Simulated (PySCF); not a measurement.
# C3H12OSi2 (SMILES C[Si](C)(O)C[SiH3]): what the fields show

Input

```
{"job": {"kind": "nmr", "xc": "PBE0", "basis": "pcSseg-1"}, "charge": 0, "multiplicity": 1}
Si    -0.701101     0.054879     0.135511
C     -0.481760     1.575821    -0.940415
C     -2.241943    -0.884472    -0.337218
C      0.824402    -1.045495    -0.009225
Si     2.435584    -0.234998     0.505522
O     -0.924561     0.482331     1.741522
H     -1.375715     2.217104    -0.890826
H     -0.324360     1.293965    -1.994222
H      0.383940     2.181529    -0.627648
H     -2.371413    -1.767669     0.307043
H     -3.133984    -0.249130    -0.222537
H     -2.196731    -1.224753    -1.383541
H      0.925910    -1.400764    -1.049746
H      0.661114    -1.937381     0.620780
H      2.264649     0.462292     1.823737
H      2.855983     0.798602    -0.490950
H      3.550463    -1.220422     0.656392
H     -0.179591     0.905863     2.177678
```

Command:

```sh
OMP_NUM_THREADS=1 python cluster_run.py task.json out
```

Geometry: PBE0-D3(BJ)/def2-SVP.

Method: PySCF 2.14.0, PBE0/pcSseg-1, SCF density, gas phase, non-relativistic.

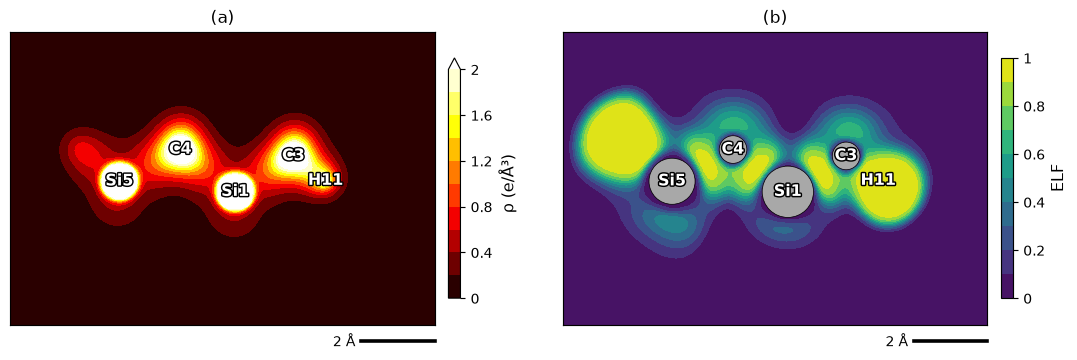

Figure 1. (a) electron density; (b) electron localisation function on the plane of atoms Si1, C3 and H11. Grey discs cover the atomic cores in the ELF map.

> What does the map show?

- The section cuts through Si, C and H sites.
- C–Si (1.87 Å): the density is about 0.98 e/Å³ at the midpoint; the ELF peaks at about 0.95 between the atoms (localised, covalent bonding).
- C–H (1.10 Å): ρ at the midpoint is about 1.9 e/Å³; the ELF climbs to about 1 towards the hydrogen, as it does in any bond to H (an ordinary covalent bond to hydrogen).

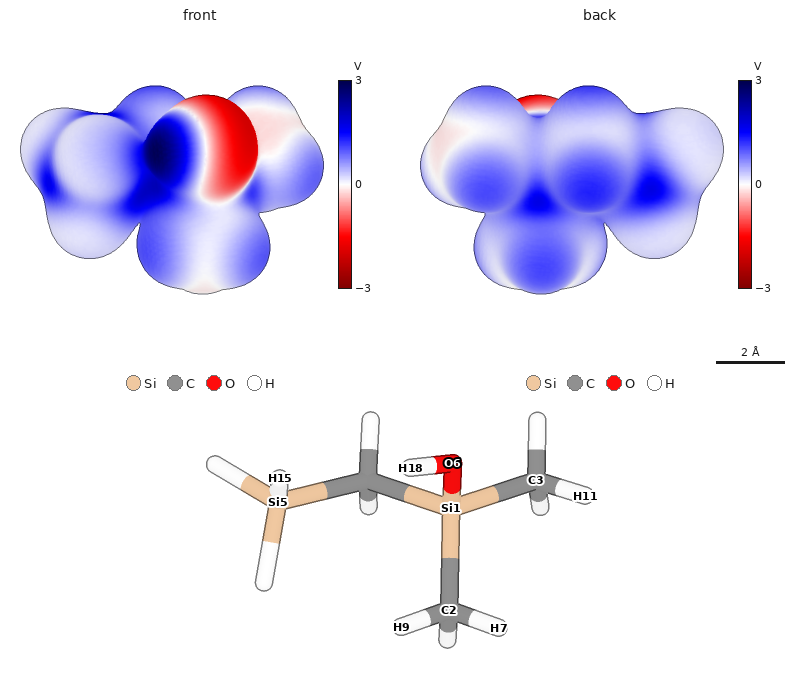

Figure 2. The molecular electrostatic potential painted on the density surface at 0.004 e/bohr³, seen from the front and from behind; the colour scale runs from red (negative) to blue (positive). The bare structure is drawn below in the same view.

> Describe the electrostatic potential map.

The most negative region (about −1.9 V, or −44 kcal/mol for a unit charge) lies over O6, the most positive (about +2.8 V, or +65 kcal/mol for a unit charge) over H18. O6 is a likely acceptor of a hydrogen bond.

> How polar is the molecule by this calculation?

Its dipole moment is 1.07 D.

Cost: the PBE0/pcSseg-1 NMR shielding run behind this (18 atoms in its input) took 35 s (wall time) on one thread of Arm Neoverse V1, with a peak memory of 0.93 GiB. The host was shared with other jobs, which can slow a run.
